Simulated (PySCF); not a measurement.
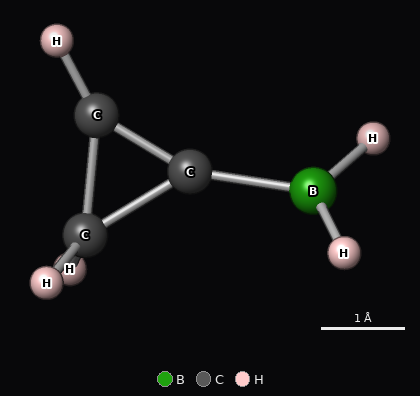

**Figure 1.** The starting structure (ball-and-stick view, seen on its broad side).

**Geometry relaxation of C3H5B**

C3H5B, SMILES BC1=CC1, computed with PBE0-D3(BJ)/def2-SVP geometry optimisation, gas phase (PySCF 2.14.0).

## Input file
```
{"job": {"xc": "PBE0", "basis": "def2-SVP", "d3": "d3bj", "grid": 1, "shake": 0.01, "kind": "geom"}, "charge": 0, "multiplicity": 1}
B      1.680840     0.211150     0.000900
C      0.156860     0.226990    -0.022080
C     -1.065010     0.746140    -0.009600
C     -1.007520    -0.723500    -0.047180
H      2.253140     0.885590    -0.778310
H      2.224720    -0.424910     0.771030
H     -1.651930     1.592640     0.180810
H     -1.215300    -1.234640    -0.983430
H     -1.317990    -1.296610     0.854130
```

The first line tells a small driver script what to run in PySCF; the rest is the geometry in Å.

Run as:
```bash
OMP_NUM_THREADS=1 python <driver script> task.json out
```

## Log
```
step   0  E = -141.77516881  max force = 0.040324
step   1  E = -141.78022970  max force = 0.009011
step   2  E = -141.78080480  max force = 0.004946
step   3  E = -141.78098439  max force = 0.005630
step   4  E = -141.78109009  max force = 0.004118
step   5  E = -141.78116519  max force = 0.001814
step   6  E = -141.78118922  max force = 0.001101
step   7  E = -141.78120251  max force = 0.000879
step   8  E = -141.78120857  max force = 0.000547
step   9  E = -141.78121327  max force = 0.000614
step  10  E = -141.78121673  max force = 0.000608
step  11  E = -141.78121925  max force = 0.000442
optimisation converged
```

## Trajectory as extended XYZ (Å, eV, eV/Å), 12 frames, from step=0 to step=11
```
9
Properties=species:S:1:pos:R:3:forces:R:3 step=0 energy=-3857.89885
B     1.6808    0.2112    0.0009   -1.7264   1.0102  -0.7124
C     0.1569    0.2270   -0.0221   -0.0504   0.7899  -0.1061
C    -1.0650    0.7461   -0.0096    2.0735  -1.6717  -0.2899
C    -1.0075   -0.7235   -0.0472   -1.0063  -0.3155   0.6912
H     2.2531    0.8856   -0.7783    0.5075   0.3312  -0.4915
H     2.2247   -0.4249    0.7710    0.9957  -1.1627   1.2624
H    -1.6519    1.5926    0.1808   -0.9337   1.3345   0.2923
H    -1.2153   -1.2346   -0.9834   -0.0435  -0.3188  -0.3780
H    -1.3180   -1.2966    0.8541    0.1836   0.0029  -0.2680
9
Properties=species:S:1:pos:R:3:forces:R:3 step=1 energy=-3858.03656
B     1.6118    0.3291   -0.2930    0.1667  -0.1537   0.4014
C     0.1191    0.2947   -0.0797    0.0106  -0.0760   0.0483
C    -1.0709    0.6731    0.3052   -0.3430   0.4452  -0.1653
C    -1.0045   -0.7690    0.0621    0.1394   0.0721  -0.4634
H     2.1595    0.9857   -1.1443   -0.0396  -0.0277  -0.0730
H     2.2732   -0.3605    0.4715   -0.0666   0.1589  -0.2540
H    -1.6787    1.5121    0.6655    0.1971  -0.2948   0.0812
H    -1.3652   -1.1921   -0.8903   -0.0104   0.0375   0.0998
H    -0.9861   -1.4927    0.8794   -0.0543  -0.1615   0.3249
9
Properties=species:S:1:pos:R:3:forces:R:3 step=2 energy=-3858.05221
B     1.6244    0.3285   -0.2628   -0.0463  -0.0536  -0.0350
C     0.1268    0.2958   -0.0732   -0.0316  -0.1408   0.1921
C    -1.0692    0.6772    0.2937   -0.1178   0.1499  -0.2543
C    -1.0002   -0.7659    0.0470    0.0514  -0.0483   0.0467
H     2.1214    0.9784   -1.1506    0.0885  -0.0025   0.0038
H     2.3103   -0.3575    0.4669   -0.0224   0.0907  -0.0722
H    -1.6760    1.5005    0.6676    0.0539  -0.0603   0.1361
H    -1.3753   -1.1915   -0.8954    0.0567   0.0248  -0.0261
H    -1.0039   -1.4851    0.8832   -0.0323   0.0400   0.0090
9
Properties=species:S:1:pos:R:3:forces:R:3 step=3 energy=-3858.05710
B     1.6218    0.3292   -0.2658   -0.0908   0.0218  -0.0874
C     0.1230    0.2949   -0.0737    0.0342  -0.0382   0.1788
C    -1.0738    0.6779    0.2921   -0.0044   0.0114  -0.2895
C    -1.0015   -0.7659    0.0443    0.0261  -0.0561   0.1270
H     2.1373    0.9656   -1.1549    0.0016   0.0027   0.0090
H     2.3078   -0.3418    0.4676    0.0351  -0.0167   0.0291
H    -1.6775    1.4921    0.6828   -0.0008   0.0257   0.1299
H    -1.3642   -1.1903   -0.9024    0.0017  -0.0045  -0.0198
H    -1.0147   -1.4814    0.8865   -0.0027   0.0539  -0.0771
9
Properties=species:S:1:pos:R:3:forces:R:3 step=4 energy=-3858.05997
B     1.6194    0.3272   -0.2646   -0.0444   0.0671  -0.0963
C     0.1218    0.2942   -0.0736    0.0664  -0.0075   0.1371
C    -1.0762    0.6792    0.2851   -0.0169  -0.0198  -0.2117
C    -1.0012   -0.7659    0.0401   -0.0215  -0.0043   0.0833
H     2.1383    0.9567   -1.1573   -0.0213   0.0005   0.0045
H     2.3108   -0.3298    0.4742    0.0315  -0.0543   0.0513
H    -1.6754    1.4870    0.6967    0.0007   0.0251   0.0805
H    -1.3603   -1.1916   -0.9075   -0.0005  -0.0053  -0.0140
H    -1.0189   -1.4767    0.8834    0.0059  -0.0015  -0.0347
9
Properties=species:S:1:pos:R:3:forces:R:3 step=5 energy=-3858.06202
B     1.6171    0.3278   -0.2609    0.0157   0.0364  -0.0733
C     0.1210    0.2960   -0.0713    0.0683   0.0245   0.0933
C    -1.0807    0.6813    0.2748   -0.0273  -0.0252  -0.0835
C    -1.0008   -0.7651    0.0365   -0.0402   0.0238   0.0056
H     2.1350    0.9488   -1.1600   -0.0230   0.0082   0.0055
H     2.3128   -0.3239    0.4815   -0.0018  -0.0351   0.0298
H    -1.6742    1.4823    0.7104    0.0094   0.0032   0.0129
H    -1.3508   -1.1927   -0.9140   -0.0036  -0.0071   0.0057
H    -1.0210   -1.4741    0.8795    0.0024  -0.0286   0.0039
9
Properties=species:S:1:pos:R:3:forces:R:3 step=6 energy=-3858.06267
B     1.6173    0.3290   -0.2597    0.0274   0.0119  -0.0350
C     0.1218    0.2977   -0.0697    0.0369   0.0085   0.0566
C    -1.0825    0.6815    0.2692   -0.0216  -0.0101  -0.0204
C    -1.0006   -0.7650    0.0356   -0.0245   0.0156  -0.0108
H     2.1333    0.9524   -1.1577   -0.0125   0.0071   0.0031
H     2.3117   -0.3265    0.4831   -0.0141  -0.0118   0.0017
H    -1.6738    1.4806    0.7126    0.0061  -0.0031  -0.0082
H    -1.3477   -1.1948   -0.9151    0.0048  -0.0028   0.0028
H    -1.0212   -1.4744    0.8783   -0.0027  -0.0152   0.0102
9
Properties=species:S:1:pos:R:3:forces:R:3 step=7 energy=-3858.06303
B     1.6181    0.3303   -0.2582    0.0089  -0.0059  -0.0125
C     0.1229    0.2997   -0.0668    0.0062  -0.0083   0.0452
C    -1.0841    0.6813    0.2658   -0.0035   0.0070   0.0045
C    -1.0001   -0.7650    0.0361    0.0019  -0.0019  -0.0228
H     2.1302    0.9603   -1.1533    0.0042   0.0054   0.0030
H     2.3101   -0.3343    0.4799   -0.0115   0.0071  -0.0145
H    -1.6756    1.4798    0.7101   -0.0010  -0.0041  -0.0126
H    -1.3402   -1.1967   -0.9162   -0.0007  -0.0015   0.0038
H    -1.0230   -1.4749    0.8789   -0.0045   0.0021   0.0059
9
Properties=species:S:1:pos:R:3:forces:R:3 step=8 energy=-3858.06320
B     1.6188    0.3317   -0.2574   -0.0036  -0.0070  -0.0040
C     0.1238    0.3007   -0.0645   -0.0128  -0.0247   0.0281
C    -1.0849    0.6804    0.2644    0.0056   0.0187   0.0079
C    -0.9992   -0.7656    0.0362    0.0114  -0.0083  -0.0126
H     2.1306    0.9686   -1.1478    0.0058   0.0033   0.0021
H     2.3088   -0.3403    0.4754   -0.0005   0.0084  -0.0127
H    -1.6780    1.4789    0.7064   -0.0062  -0.0019  -0.0082
H    -1.3370   -1.1989   -0.9161    0.0028   0.0025  -0.0022
H    -1.0247   -1.4750    0.8797   -0.0025   0.0090   0.0015
9
Properties=species:S:1:pos:R:3:forces:R:3 step=9 energy=-3858.06333
B     1.6194    0.3324   -0.2557   -0.0162   0.0045  -0.0039
C     0.1245    0.3009   -0.0611   -0.0175  -0.0316   0.0248
C    -1.0858    0.6794    0.2637    0.0143   0.0221  -0.0011
C    -0.9981   -0.7665    0.0363    0.0135  -0.0083  -0.0075
H     2.1293    0.9778   -1.1412    0.0075   0.0000   0.0012
H     2.3098   -0.3462    0.4697    0.0078   0.0038  -0.0055
H    -1.6818    1.4779    0.7016   -0.0078  -0.0006  -0.0029
H    -1.3310   -1.2005   -0.9173   -0.0027   0.0020  -0.0018
H    -1.0280   -1.4749    0.8805    0.0010   0.0080  -0.0033
9
Properties=species:S:1:pos:R:3:forces:R:3 step=10 energy=-3858.06342
B     1.6199    0.3337   -0.2536   -0.0133   0.0112  -0.0062
C     0.1250    0.2998   -0.0576   -0.0139  -0.0313   0.0138
C    -1.0863    0.6782    0.2634    0.0119   0.0207  -0.0064
C    -0.9973   -0.7678    0.0355    0.0071  -0.0014   0.0010
H     2.1289    0.9857   -1.1348    0.0019  -0.0006   0.0008
H     2.3124   -0.3488    0.4653    0.0105  -0.0020   0.0032
H    -1.6853    1.4766    0.6973   -0.0060   0.0000   0.0010
H    -1.3277   -1.2015   -0.9190   -0.0015   0.0019  -0.0031
H    -1.0312   -1.4754    0.8801    0.0033   0.0015  -0.0042
9
Properties=species:S:1:pos:R:3:forces:R:3 step=11 energy=-3858.06349
B     1.6203    0.3349   -0.2508   -0.0042   0.0150  -0.0053
C     0.1255    0.2972   -0.0541   -0.0048  -0.0227   0.0055
C    -1.0864    0.6769    0.2632    0.0055   0.0126  -0.0086
C    -0.9972   -0.7693    0.0342    0.0005   0.0056   0.0038
H     2.1269    0.9929   -1.1291   -0.0017  -0.0009   0.0003
H     2.3171   -0.3486    0.4630    0.0054  -0.0049   0.0063
H    -1.6879    1.4753    0.6935   -0.0019  -0.0002   0.0028
H    -1.3251   -1.2017   -0.9219   -0.0019  -0.0001  -0.0011
H    -1.0349   -1.4771    0.8783    0.0032  -0.0045  -0.0036
```

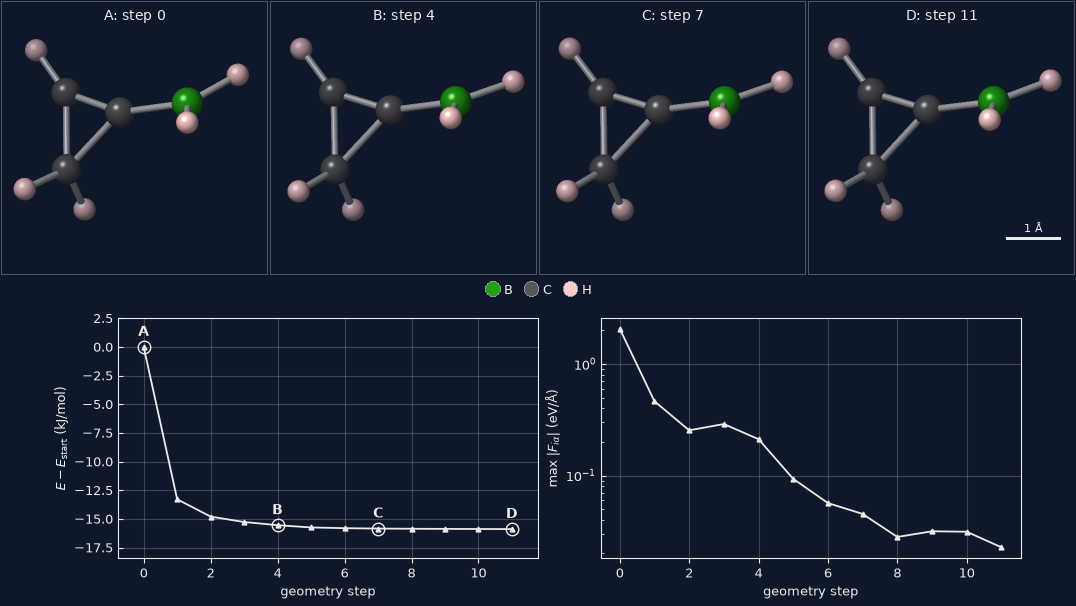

**Figure 2.** Frames of the relaxation (ball-and-stick view, seen at a tilt) above the curves, on which the letters mark them (steps are counted from 0).

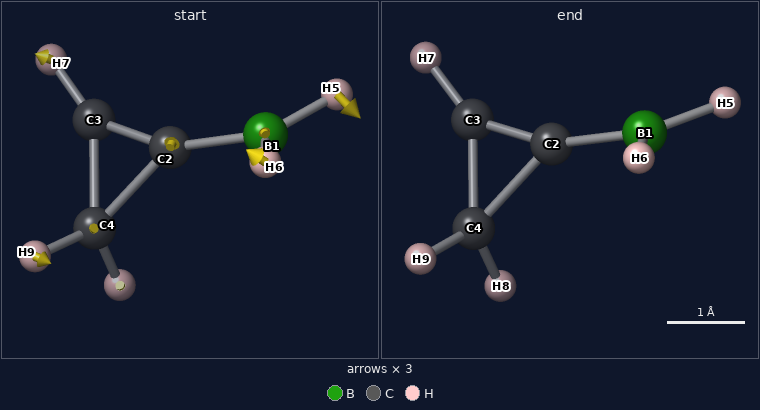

**Figure 3.** Before (left) and after (right) the relaxation, at one scale (ball-and-stick view, seen at a tilt). The yellow arrows give the displacements, magnified 3 times. The atom that moves furthest after the best rigid fit is H5 (0.15 Å). Largest moves by element: H 0.15 Å, C 0.07 Å, B 0.04 Å. Among the contacts that change: B1–H6 1.137 → 1.209 Å, C2–C4 1.503 → 1.551 Å, C3–H7 1.048 → 1.088 Å, B1–H5 1.179 → 1.209 Å. Among the angles that change: C2–B1–H5 118.0° → 121.6°, C2–C3–C4 64.7° → 67.7°, B1–C2–C3 157.5° → 160.4°. Over 11 geometry steps the energy falls by 15.9 kJ/mol. Largest force component: 2.1 eV/Å at the start, 0.023 eV/Å at the end. (Atoms are counted from 1 in the order of the input.)

## Summary

| quantity | value |
| --- | --- |
| outcome | converged |
| total energy | −141.781219 hartree |
| dipole moment | 0.82 D |
| point group | C1 |
| hardware | 1 CPU thread, shared host |
| wall time | 15 s |
| peak memory | 0.34 GiB |

Hardware: one thread of Arm Neoverse V2. The machine was shared with other jobs.
